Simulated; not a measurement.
# LiCa2: a trial structure relaxed

Where does LiCa2 go from the start given, TbCd2 type (P6/mmm, No. 191)?

Computed with an electronic-structure code (DFT PBE, scalar-relativistic, plane waves, PAW, unless a step's input says otherwise).

### 1 Starting point

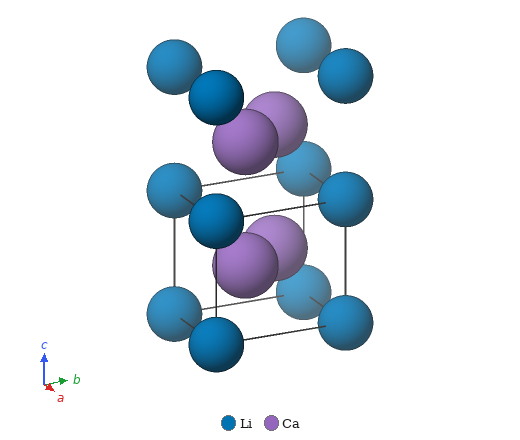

Start, viewed slightly off an axis; lithium blue, calcium purple. 1×1×2 cells are drawn. Atoms on the faces are drawn again on the opposite ones.

As a file:

```
CELL_PARAMETERS angstrom
4.70521 0.00000 0.00000
-2.35261 4.07483 0.00000
0.00000 0.00000 3.30948
ATOMIC_POSITIONS crystal
Li 0.00000 0.00000 0.00000
Ca 0.33333 0.66667 0.50000
Ca 0.66667 0.33333 0.50000
```

### 2 Probe: one point at the start

Input file input.yaml:

```yaml
crystal:
  lattice:
    - [4.70521179, 0.0, 0.0]
    - [-2.3526058951, 4.0748329404, 0.0]
    - [0.0, 0.0, 3.3094775282]
  atoms:
    - { symbol: Li, position: [0.0, 0.0, 0.0] }
    - { symbol: Ca, position: [0.3333333333, 0.6666666667, 0.5] }
    - { symbol: Ca, position: [0.6666666667, 0.3333333333, 0.5] }
basis:
  ecutwfc: 420
kpoints:
  mp_grid: { grid: [6, 6, 6] }
hamiltonian:
  xc: pbe
scf:
  occupations: { method: gaussian, width: 0.1 }
  lower_state_search: "off"
output:
  forces: true
  stress: true
  eigenvalues: true
```

Command:

```console
> dft run input.yaml --threads 1 --pin off --max-ram 2560MiB --backend cpu --events-out ev --progress --plain --runs-dir out
```

Log (excerpt; [...] marks lines left out):

```text
Warning: RAYON_NUM_THREADS=1 ignored (pool sized by the plan → 1); use --threads N
[...]
Pseudopotentials: kind: paw
Pseudopotential: Li, paw, valence charge 3, recommended cutoff 420 eV (normal), Li.paw
Pseudopotential: Ca, paw, valence charge 10, recommended cutoff 420 eV (normal), Ca.paw
Functional definition: PBE
[...]
Crystal: 3 atoms, lattice volume = 63.452 Å³
Basis set: ecut = 420 eV, 1265 PW (Γ), exchange–correlation on 64×64×48 points (8 copies of the dense FFT grid, shifted against one another)
Bands: 16, of which v1, the nominal top of the filled ones, is band 12 counted from 1 (11 counted from 0)
Symmetry: 24 space group operations
Space group: P6/mmm (ITA 191), of the structure as read, at distance tolerance 4.0e-5 Å
[...]
SCF converged after 6 iterations
Free energy (F): -3835.858556 eV
[...]
E sigma→0 (E₀):  -3835.849733 eV
Entropy (-TS):   -0.017645 eV (-5.882 meV/atom)
Fermi energy:    7.819489 eV
[...]
--- Forces (eV/Å), atoms counted from 1 ---
  atom   1  Li     0.00000000    -0.00000000     0.00000000
  atom   2  Ca    -0.00000000     0.00000000     0.00000000
  atom   3  Ca     0.00000000    -0.00000000     0.00000000
[...]
--- Stress (GPa, compression-positive) ---
       20.399125       0.000000       0.000000
        0.000000      20.399125       0.000000
        0.000000       0.000000       7.304707
  P = ⅓ Tr σ = 16.0343 GPa (160.343 kbar)
--- Band table (eV; the first three rows and the last of 28) ---
  k-point 0: bands = ["-37.3443", "-33.5700", "-33.1263", "-15.1183", "-15.1183", "-14.2374", "-14.0055", "-14.0055", "-13.9135", "3.6262", "8.3245", "8.3245", "8.3777", "10.3452", "10.3825", "10.3825"]
[...]
```

Run time: 0.83 s. Hardware: 1 thread of Intel Xeon 6975P-C (Granite Rapids), shared host; peak memory 0.35 GiB.

Read-out: pressure 16.0 GPa, largest force 0.00 eV/Å, gap on this mesh none (metal). With stress or forces this large, a rough relaxation on a coarse mesh goes ahead of the careful one.

[end of part 1 of 3]
